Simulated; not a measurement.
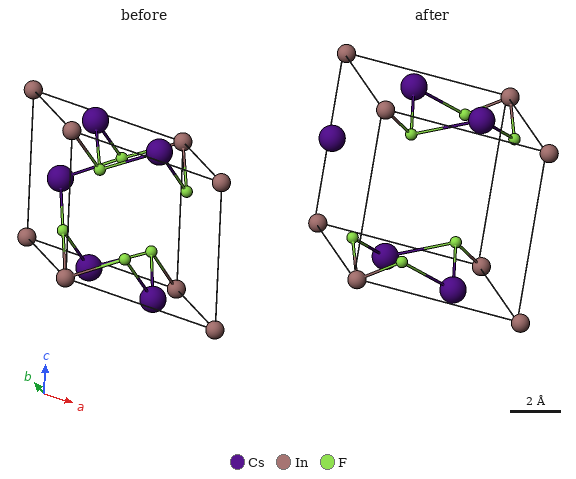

The structure of solid Cs₃InF₆ (built on the Li3ErBr6-5 type type) before (left) and after (right) a relaxation, at one scale.

The picture is a ball-and-stick view of the cell of the calculation, seen slightly off an axis.

Method: DFT, PBEsol, plane waves, PAW. Set-up: plane-wave cutoff 420 eV; k-point mesh 4 × 4 × 4; occupations fermi dirac; smearing width 0.03 eV; no spin polarisation; cell and atoms relaxed; force threshold 0.01 eV/Å; at most 120 steps.

**What changed between the two?**

The run was cut off at its time limit before the relaxation converged, so the last structure is only a point on the way. The largest move relative to the cell is that of a Cs atom, 1.75 Å along [−1 1 0]. Largest moves by element: Cs 1.75 Å, F 1.27 Å, In 0.22 Å. The volume changes by +36.0 %, with a = b 6.548 → 7.036 Å (+7.5 %), c 6.549 → 7.311 Å (+11.6 %), α 99.7° → 90.8°, β 99.7° → 90.8°, γ 119.8° → 120.4°. Near-neighbour distances that change, for instance: Cs–F 2.741 → 5.816 Å, Cs–F 4.642 → 3.004 Å, F–In 2.647 → 2.096 Å, Cs–F 2.607 → 3.004 Å. New bonds form: Cs–F (4.64 → 3.00 Å). Bonds break: Cs–F (2.74 → 5.82 Å). Bond angles that change, for instance: F–Cs–F 96.2° → 180.0°, F–Cs–F 176.5° → 120.7°, Cs–F–Cs 177.5° → 134.7°. The space group (tolerance 0.01 Å) goes from C2 (No. 5) to C2/m (No. 12). After 27 accepted moves (32 points after the start) the energy has fallen by 7.884 eV per cell of the calculation. The largest force component goes from 2.2 to 0.0071 eV/Å. The pressure goes from 3.61 to 0.01 GPa. The line search rejected the trial step at point 22 of the run. At 4 points the geometry stayed and the basis and grid were re-selected for the new cell (energy shift of 0.169 eV per cell of the calculation at most each time). Cost: 5.7 min on 4 threads of AMD EPYC 7R43 64-Core Processor (Zen 3), on a shared host, peak memory 0.85 GiB.
